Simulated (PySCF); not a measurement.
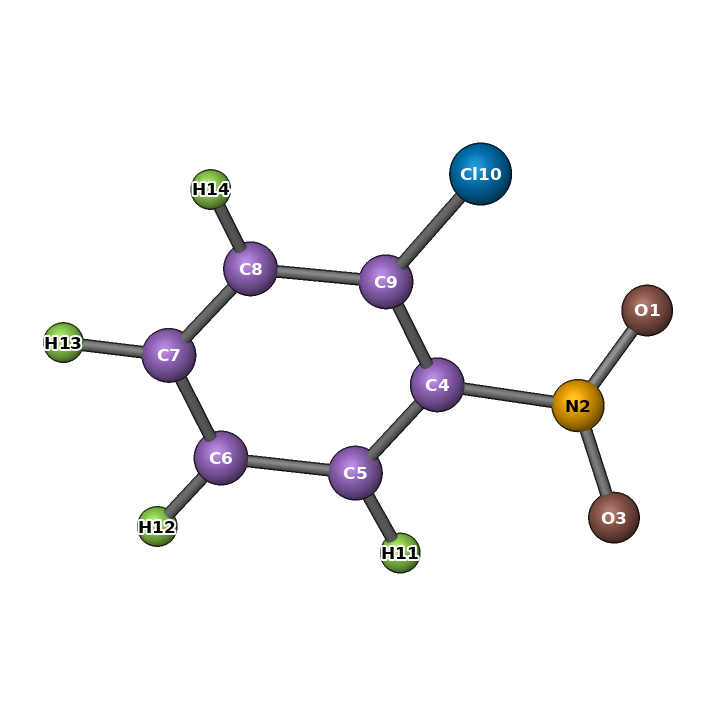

The questions are on ESP-fitted charges. The computed structure is the end point of a PBE0-D3(BJ)/def2-SVP optimisation. No frequency run is at hand to confirm it as a minimum. Method: PBE0/pcSseg-1 in acetone (IEF-PCM) (PySCF 2.14.0).

List the ESP-fitted charges.

| atom | value (e) |
| --- | --- |
| O1 | −0.43 |
| N2 | 0.71 |
| O3 | −0.46 |
| C4 | 0.29 |
| C5 | −0.40 |
| C6 | 0.01 |
| C7 | −0.26 |
| C8 | 0.09 |
| C9 | −0.28 |
| Cl10 | 0.00 |
| H11 | 0.24 |
| H12 | 0.16 |
| H13 | 0.19 |
| H14 | 0.13 |

The PBE0/pcSseg-1 NMR shielding run behind this (14 atoms in its input) needed 19 s of wall time on one thread of AMD EPYC 9R45, with a peak memory of 1.2 GiB. The host was shared with other jobs, which can slow a run.
